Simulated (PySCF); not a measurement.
# NMR shielding calculation of C6H10GeN2

System: C6H10GeN2, SMILES C=[N][GeH2][c]1ccn(C)c1.
Method: GIAO KT3/pcSseg-1 NMR shielding, non-relativistic, IEF-PCM acetone (PySCF 2.14.0).

The geometry comes from this level: GFN2-xTB. Figures and captions count atoms from 1; the log counts them from 0 in places.

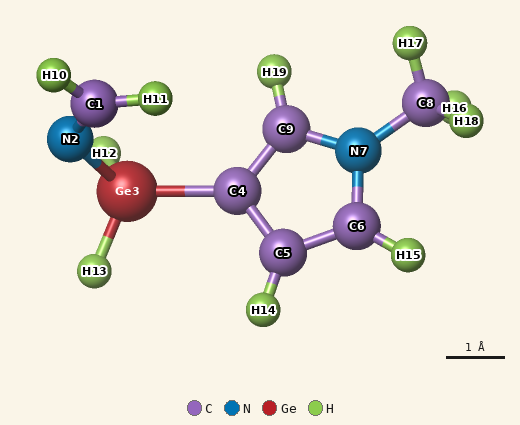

The structure as given in the input (ball-and-stick view, seen at a tilt; atoms are numbered from 1 in the order of the input). Sticks mark near contacts. Bond lengths as drawn: C–C 1.37 to 1.42 Å, C–Ge 1.94 Å, C–H 1.07 to 1.10 Å, C–N 1.25 to 1.44 Å, Ge–H 1.50 Å and Ge–N 1.84 Å.

**Results in brief**

```csv
quantity,value
outcome,converged
total energy,−2434.353383 hartree
HOMO,−5.25 eV
LUMO,−1.39 eV
dipole moment,5.67 D
"isotropic shielding, C",24.9 to 148.0 ppm
"isotropic shielding, N",−114.7 to 85.0 ppm
"isotropic shielding, Ge",1431.6 ppm
"isotropic shielding, H",23.1 to 27.8 ppm
hardware,"1 CPU thread, shared host"
wall time,53 s
peak memory,1.2 GiB
```

**Notes**

Spin–orbit coupling is left out, which matters for the heavy atoms.

**Input file**
```
{"job": {"xc": "KT3", "basis": "pcSseg-1", "solvent": "acetone", "kind": "nmr", "pop": true}, "charge": 0, "multiplicity": 1}
C      3.022206     0.983391    -1.091011
N      3.309763     0.389989    -0.029944
Ge     2.170614    -0.526533     1.086776
C      0.320245    -0.566116     0.509524
C     -0.376235    -1.662244    -0.053854
C     -1.633844    -1.231594    -0.365659
N     -1.740372     0.082333    -0.030193
C     -2.924309     0.883135    -0.161957
C     -0.562243     0.489117     0.500613
H      3.807528     1.488161    -1.651476
H      2.017216     1.046247    -1.527398
H      2.379161     0.157982     2.407116
H      2.769043    -1.898916     1.158466
H      0.018494    -2.649216    -0.201227
H     -2.459166    -1.757966    -0.805359
H     -3.552767     0.804019     0.730580
H     -2.649769     1.928659    -0.301129
H     -3.502697     0.551237    -1.024299
H     -0.422669     1.497568     0.842970
```

The first line tells a small driver script what to run in PySCF; the rest is the geometry in Å.

Run as:
```bash
OMP_NUM_THREADS=1 python <driver script> task.json out
```

**What the program printed**
```
coarse grid: 73456 points
cycle   1  E = -2434.2233015607  dE =  5.961e-01  |g| = 8.358e-01  |ddm| = 4.240e+00
cycle   2  E = -2433.9572591094  dE =  2.660e-01  |g| = 1.315e+00  |ddm| = 1.953e+00
cycle   3  E = -2434.3302700061  dE = -3.730e-01  |g| = 3.091e-01  |ddm| = 1.459e+00
cycle   4  E = -2434.3505928533  dE = -2.032e-02  |g| = 1.121e-01  |ddm| = 2.946e-01
cycle   5  E = -2434.3532972849  dE = -2.704e-03  |g| = 2.557e-02  |ddm| = 1.082e-01
cycle   6  E = -2434.3534162180  dE = -1.189e-04  |g| = 1.264e-02  |ddm| = 3.105e-02
cycle   7  E = -2434.3534548865  dE = -3.867e-05  |g| = 4.530e-03  |ddm| = 1.504e-02
cycle   8  E = -2434.3534593001  dE = -4.414e-06  |g| = 7.098e-04  |ddm| = 3.402e-03
final grid: 155992 points
cycle   9  E = -2434.3533828348  dE =  1.575e-07  |g| = 1.319e-03  |ddm| = 3.707e-03
cycle  10  E = -2434.3533815485  dE =  1.286e-06  |g| = 2.760e-03  |ddm| = 2.693e-03
cycle  11  E = -2434.3533831899  dE = -1.641e-06  |g| = 3.601e-04  |ddm| = 1.866e-03
cycle  12  E = -2434.3533832204  dE = -3.056e-08  |g| = 4.622e-05  |ddm| = 3.129e-04
cycle  13  E = -2434.3533832209  dE = -5.002e-10  |g| = 1.485e-05  |ddm| = 5.687e-05
```

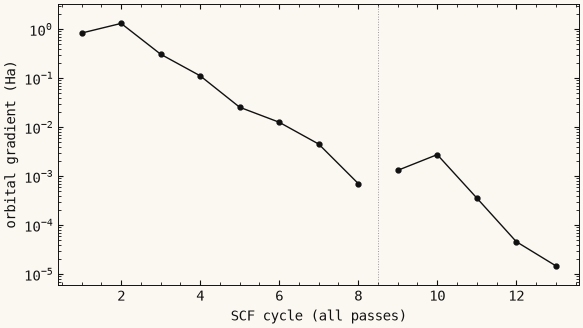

Convergence of the self-consistent field: orbital gradient against the SCF cycle. The dotted line marks the change from a coarse to the final integration grid. The first 8 cycles use a coarse grid, the final grid takes over at cycle 9, and the field converges after 13 cycles in all.

```
converged SCF energy = -2434.3533832209

GIAO shielding tensors (ppm)
atom      isotropic    diamagn.    paramagn.     s11        s22        s33       span
  0 C       24.909     256.440    -231.531    -65.220     15.387    124.560    189.781
  1 N     -114.708     334.158    -448.865   -462.495   -151.582    269.953    732.448
  2 Ge    1431.649    2759.681   -1328.031   1311.460   1449.020   1534.468    223.008
  3 C       85.369     264.077    -178.708     24.748     67.927    163.432    138.684
  4 C       76.752     252.666    -175.913      1.695     75.921    152.642    150.947
  5 C       68.203     252.225    -184.022      1.683     73.851    129.075    127.392
  6 N       84.964     335.233    -250.269    -11.172     91.767    174.298    185.470
  7 C      147.982     241.822     -93.841    127.498    128.972    187.475     59.977
  8 C       63.496     255.452    -191.956     -5.695     70.981    125.203    130.898
  9 H       23.117      26.527      -3.410     21.555     22.834     24.961      3.406
 10 H       23.442      35.389     -11.946     20.966     22.936     26.425      5.459
 11 H       26.661      29.647      -2.987     20.336     22.227     37.420     17.084
 12 H       26.809      29.629      -2.820     20.240     22.720     37.469     17.229
 13 H       25.482      34.383      -8.901     22.271     26.027     28.149      5.878
 14 H       24.882      32.555      -7.673     21.709     26.250     26.688      4.979
 15 H       27.765      26.367       1.397     24.035     24.567     34.692     10.656
 16 H       27.803      29.019      -1.216     22.843     27.080     33.487     10.644
 17 H       27.791      27.304       0.487     22.886     26.681     33.804     10.918
 18 H       24.976      36.285     -11.310     21.013     25.367     28.547      7.534
```

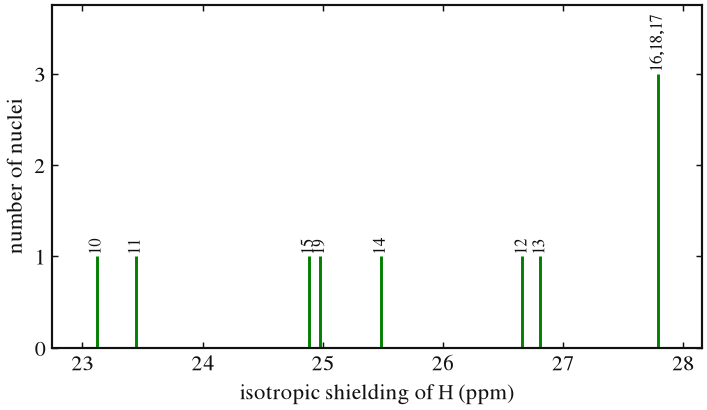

Isotropic shieldings of the hydrogen nuclei in this fixed geometry, labelled by atom number; shielding grows to the right, so chemical shift grows to the left. The least shielded is H10 (23.1 ppm), the most shielded H17 (27.8 ppm).

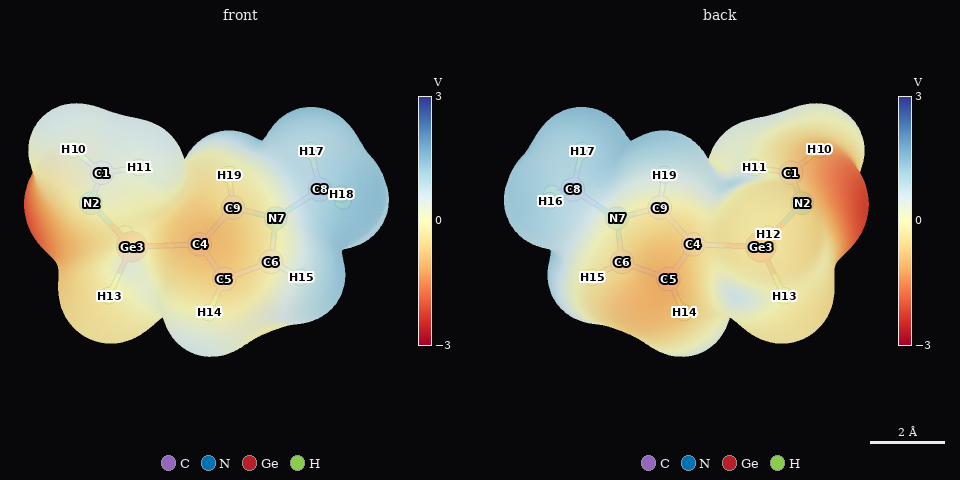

The electrostatic potential painted on the density surface at 0.002 e/bohr³, seen face on and from behind; the colour scale runs from red (negative) to blue (positive). A positive charge is drawn to the negative regions and a negative charge to the positive ones. Its dipole moment is 5.67 D.

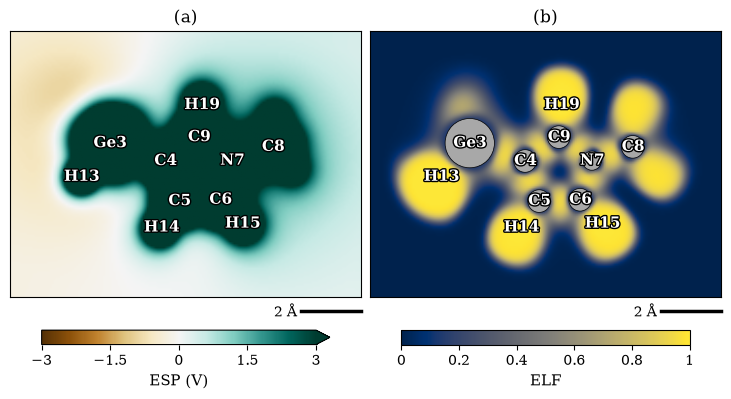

(a) electrostatic potential; (b) ELF on the plane of atoms C5, C4 and C9. Grey discs, where drawn, cover atomic cores. C–C (1.37 Å): the ELF peaks at about 0.95 between the atoms (localised, shared-pair bonding). C–Ge (1.94 Å): the ELF peaks at about 0.95 in the valence shell of C, 0.7 Å from its nucleus, and is about 0.70 at the midpoint. C–H (1.07 Å): the ELF climbs to about 1 towards the hydrogen, as it does in any bond to H (a covalent bond by its length). C–C (1.42 Å): the ELF peaks at about 0.95 between the atoms, which marks a covalent bond.

Hardware used: one thread of Intel Xeon at 2.6 GHz. The machine was shared with other jobs.
